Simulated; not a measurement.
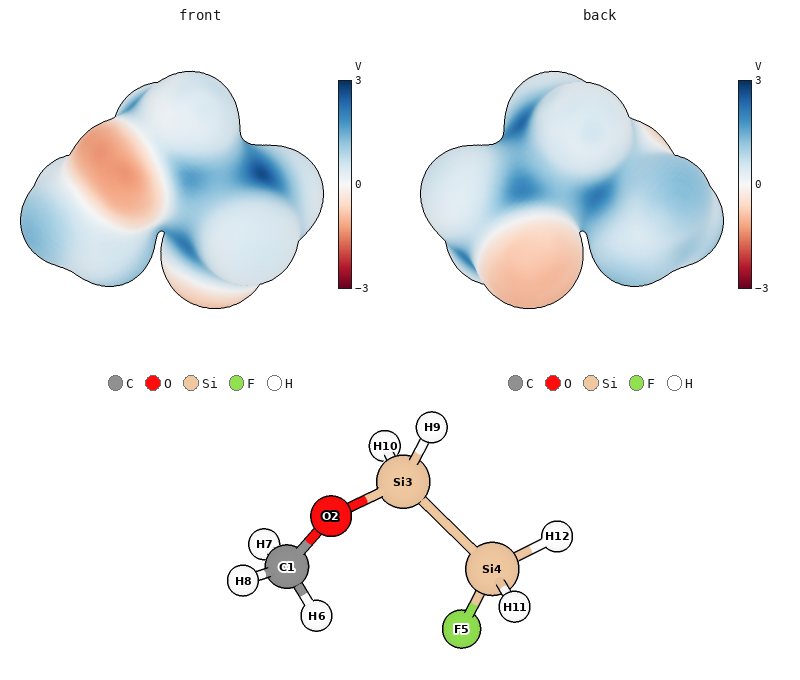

CH$_{7}$FOSi$_{2}$ (SMILES CO[SiH2][SiH2]F). The molecular electrostatic potential painted on the density surface at 0.004 e/bohr³, seen from the front and from behind; the colour scale runs from red (negative) to blue (positive). The bare structure is drawn below in the same view.

Geometry: PBE0-D4/def2-TZVP.

These are results of an electronic-structure code, RKS PBE0-D4/def2-TZVPP, not measurements.

```yaml
atoms:
  - { symbol: C, position_ang: [-1.5786, 0.2380, 1.1797] }
  - { symbol: O, position_ang: [-0.4781, -0.6414, 1.2622] }
  - { symbol: Si, position_ang: [0.9860, -0.2904, 0.5996] }
  - { symbol: Si, position_ang: [0.8892, -0.1514, -1.7495] }
  - { symbol: F, position_ang: [-0.1201, 1.0291, -2.1795] }
  - { symbol: H, position_ang: [-1.8703, 0.4252, 0.1400] }
  - { symbol: H, position_ang: [-1.3576, 1.1997, 1.6566] }
  - { symbol: H, position_ang: [-2.4199, -0.2226, 1.6994] }
  - { symbol: H, position_ang: [1.9005, -1.3958, 0.9834] }
  - { symbol: H, position_ang: [1.5143, 0.9990, 1.1368] }
  - { symbol: H, position_ang: [0.3860, -1.4065, -2.3689] }
  - { symbol: H, position_ang: [2.2254, 0.1618, -2.3260] }
```

Q: Describe the electrostatic potential map.

A: The most negative region (about −1.3 V) lies over O2, the most positive (about +2.3 V) over Si3 and Si4. O2 is a likely acceptor of a hydrogen bond.

The PBE0-D4/def2-TZVPP single point behind this (12 atoms in its input) took 3.1 s of wall time on 4 threads of Intel Xeon 6975P-C. Command: `dft run in.yaml --threads 4 --pin off --events-out ev --progress --plain --max-ram 10444MiB`. The host was shared with other jobs. The program was a development build.
